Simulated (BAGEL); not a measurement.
**B3LYP/cc-pVDZ (density fitting with qzvpp-jkfit) run of GaNH2Cl2 (GaCl2(NH2))**

Aim: the energy change on altering one bond length of GaNH2Cl2 (GaCl2(NH2)) at B3LYP/cc-pVDZ (density fitting with qzvpp-jkfit), from 2 runs. 

The results are computed with BAGEL 1.2.2.

2 further runs of the same task are left out: 2 set aside as unsound or not needed.

**1. Starting point**

The species is GaNH2Cl2 (6 atoms), meant as a singlet with charge 0. SMILES: `[NH2][Ga]([Cl])[Cl]`. The shape comes from GFN2-xTB, which is rough for such elements, and wasn't checked as a minimum.

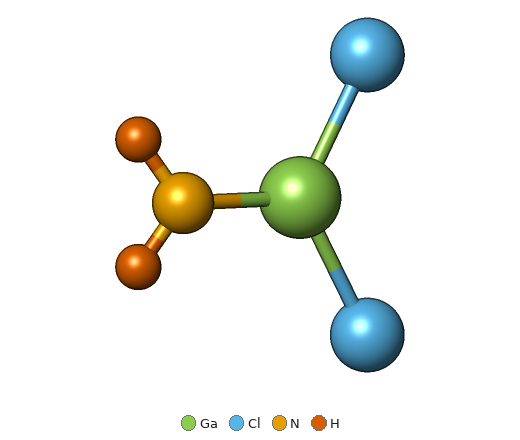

The structure, seen from a chosen angle (gallium green, chlorine blue, nitrogen amber, hydrogen orange).

**2. A single-point energy at B3LYP/cc-pVDZ (density fitting with qzvpp-jkfit)**

Input file dft.json:

```json
{ "bagel" : [

{
  "title" : "molecule",
  "basis" : "cc-pvdz.json",
  "df_basis" : "qzvpp-jkfit",
  "angstrom" : true,
  "geometry" : [
    { "atom" : "Ga", "xyz" : [    0.381380,    0.653400,    0.009260 ] },
    { "atom" : "Cl", "xyz" : [    2.435570,    0.610280,    0.331860 ] },
    { "atom" : "Cl", "xyz" : [   -0.654530,    2.429800,   -0.299040 ] },
    { "atom" : "N", "xyz" : [   -0.567760,   -0.914300,    0.150400 ] },
    { "atom" : "H", "xyz" : [   -1.502930,   -0.977330,   -0.235560 ] },
    { "atom" : "H", "xyz" : [   -0.091730,   -1.801840,    0.043080 ] }
  ]
},
{ "title" : "ks", "xc_func" : "b3lyp" },
{ "title" : "print", "file" : "orbitals.molden", "orbitals" : true }

]}
```

The basis set cc-pVDZ is read from a file made from the Basis Set Exchange's data (not shown).

Started as:

```
$ BAGEL_NUM_THREADS=1 BAGEL dft.json > dft.out
```

The log of the run:

```text
* using 1 threads per process

  ===============================================================
  ===============================================================

  *** Geometry ***

  { "atom" : "Ga", "xyz" : [      0.720704,      1.234747,      0.017499 ] },
  { "atom" : "Cl", "xyz" : [      4.602560,      1.153262,      0.627125 ] },
  { "atom" : "Cl", "xyz" : [     -1.236882,      4.591657,     -0.565104 ] },
  { "atom" : "N", "xyz" : [     -1.072911,     -1.727777,      0.284215 ] },
  { "atom" : "H", "xyz" : [     -2.840126,     -1.846886,     -0.445144 ] },
  { "atom" : "H", "xyz" : [     -0.173345,     -3.404984,      0.081409 ] },

  Number of auxiliary basis functions:      635

  Since a DF basis is specified, we compute 2- and 3-index integrals:
    o Being stored without compression. Storage requirement is 0.038 GB

  Number of basis functions:       87
  Number of electrons      :       74

    * METHOD: MOLECULE                             0.37

  *** Kohn-Sham DFT ***

    * Removing 10645 points whose weight is below 1.00e-10
    * Grid points: 78791

  === Nuclear Repulsion ===
   440.0763990365

       - DIIS with orbital gradients will be used.

  === KS iteration (b3lyp / cc-pvdz.json) ===
      0      -2870.83256234          0.08270532           0.36
      1      -2695.92831482          0.19751218           0.34
      2      -2823.26725385          0.07620523           0.34
      3      -2820.24388250          0.16046027           0.34
      4      -2839.39642786          0.20102757           0.34
      5      -2844.23817441          0.21510341           0.33
      6      -2844.29391141          0.21522755           0.33
      7      -2757.67152835          0.27575847           0.33
      8      -2776.77935646          0.16487586           0.33
      9      -2870.95382812          0.08937474           0.33
     10      -2891.40708727          0.08136954           0.34
     11      -2900.40685617          0.03455283           0.34
     12      -2901.20478463          0.01585852           0.34
     13      -2901.37715910          0.00432965           0.34
     14      -2901.38967633          0.00134524           0.34
     15      -2901.39156424          0.00036946           0.34
     16      -2901.39168882          0.00007866           0.34
     17      -2901.39169576          0.00002274           0.34
     18      -2901.39169615          0.00000608           0.34
     19      -2901.39169618          0.00000300           0.35
     20      -2901.39169619          0.00000060           0.35
     21      -2901.39169619          0.00000014           0.35
     22      -2901.39169619          0.00000006           0.35
     23      -2901.39169619          0.00000003           0.35
     24      -2901.39169619          0.00000001           0.34
     25      -2901.39169619          0.00000000           0.34
    * SCF iteration converged.

    * Permanent dipole moment:
           (    0.404663,     0.779292,     0.277931) a.u.

    * METHOD: KS                                   9.18

    * METHOD: PRINT                                0.01

  ===============================================================
```

Wall time 9.9 s (1 thread of Arm Neoverse V2, shared host); peak memory 0.4 GiB.

**3. The distorted shape, same level**

Input file calc.json:

```json
{ "bagel": [

{
  "title": "molecule",
  "basis": "cc-pvdz.json",
  "df_basis": "qzvpp-jkfit",
  "angstrom": true,
  "geometry": [
    { "atom": "Ga", "xyz": [       0.073238,       0.659868,      -0.039132 ] },
    { "atom": "Cl", "xyz": [       2.435570,       0.610280,       0.331860 ] },
    { "atom": "Cl", "xyz": [      -0.962672,       2.436268,      -0.347432 ] },
    { "atom": "N", "xyz": [      -0.875902,      -0.907832,       0.102008 ] },
    { "atom": "H", "xyz": [      -1.811072,      -0.970862,      -0.283952 ] },
    { "atom": "H", "xyz": [      -0.399872,      -1.795372,      -0.005312 ] }
  ]
},

{ "title": "ks", "xc_func": "b3lyp" },

{ "title": "print", "file": "orbitals.molden", "orbitals": true }

]}
```

The basis set cc-pVDZ is read from a file made from the Basis Set Exchange's data (not shown).

Started as:

```
$ BAGEL_NUM_THREADS=1 BAGEL calc.json > calc.out
```

The log of the run:

```text
* using 1 threads per process

  ===============================================================
  ===============================================================

  *** Geometry ***

  { "atom" : "Ga", "xyz" : [      0.138400,      1.246970,     -0.073949 ] },
  { "atom" : "Cl", "xyz" : [      4.602560,      1.153262,      0.627125 ] },
  { "atom" : "Cl", "xyz" : [     -1.819186,      4.603879,     -0.656551 ] },
  { "atom" : "N", "xyz" : [     -1.655215,     -1.715554,      0.192767 ] },
  { "atom" : "H", "xyz" : [     -3.422430,     -1.834663,     -0.536592 ] },
  { "atom" : "H", "xyz" : [     -0.755649,     -3.392761,     -0.010038 ] },

  Number of auxiliary basis functions:      635

  Since a DF basis is specified, we compute 2- and 3-index integrals:
    o Being stored without compression. Storage requirement is 0.038 GB

  Number of basis functions:       87
  Number of electrons      :       74

    * METHOD: MOLECULE                             0.37

  *** Kohn-Sham DFT ***

    * Removing 10364 points whose weight is below 1.00e-10
    * Grid points: 79072

  === Nuclear Repulsion ===
   417.9195396656

       - DIIS with orbital gradients will be used.

  === KS iteration (b3lyp / cc-pvdz.json) ===
      0      -2876.10526075          0.09648881           0.38
      1      -2769.14088982          0.22728938           0.36
      2      -2857.56970258          0.09685345           0.36
      3      -2865.72147721          0.10221625           0.36
      4      -2894.31864764          0.07577860           0.36
      5      -2899.40863631          0.04017696           0.36
      6      -2901.01990653          0.02217783           0.35
      7      -2901.30202397          0.00834180           0.36
      8      -2901.36744689          0.00319760           0.36
      9      -2901.38152071          0.00122957           0.35
     10      -2901.38267236          0.00050711           0.35
     11      -2901.38286700          0.00011654           0.35
     12      -2901.38288338          0.00004144           0.36
     13      -2901.38288490          0.00000740           0.36
     14      -2901.38288493          0.00000426           0.35
     15      -2901.38288494          0.00000268           0.36
     16      -2901.38288495          0.00000024           0.36
     17      -2901.38288495          0.00000009           0.36
     18      -2901.38288495          0.00000006           0.36
     19      -2901.38288495          0.00000001           0.36
     20      -2901.38288495          0.00000001           0.36
    * SCF iteration converged.

    * Permanent dipole moment:
           (    0.961762,     0.766447,     0.359538) a.u.

    * METHOD: KS                                   7.88

    * METHOD: PRINT                                0.01

  ===============================================================
```

Run time: 8.4 s. Hardware: 1 thread of Arm Neoverse V2, shared host; peak memory 0.4 GiB.

**4. Outcome**

At B3LYP/cc-pVDZ (density fitting with qzvpp-jkfit):

| quantity | value |
| --- | --- |
| first shape: total energy | -2901.39170 Eh |
| first shape: dipole moment | 2.34 D |
| first shape: HOMO energy | -7.43 eV |
| first shape: LUMO energy | -1.08 eV |
| first shape: HOMO–LUMO gap | 6.35 eV |
| distorted shape: total energy | -2901.38288 Eh |
| distorted shape: dipole moment | 3.26 D |
| distorted shape: HOMO energy | -7.75 eV |
| distorted shape: LUMO energy | -2.17 eV |
| distorted shape: HOMO–LUMO gap | 5.58 eV |
| energy change with the Ga1–Cl2 bond stretched from 2.080 to 2.392 Å | 0.240 eV |

With the Ga1–Cl2 bond stretched from 2.080 to 2.392 Å the energy rises by 0.24 eV (23.1 kJ/mol). The first shape isn't relaxed at this level, so the change isn't measured from a minimum.
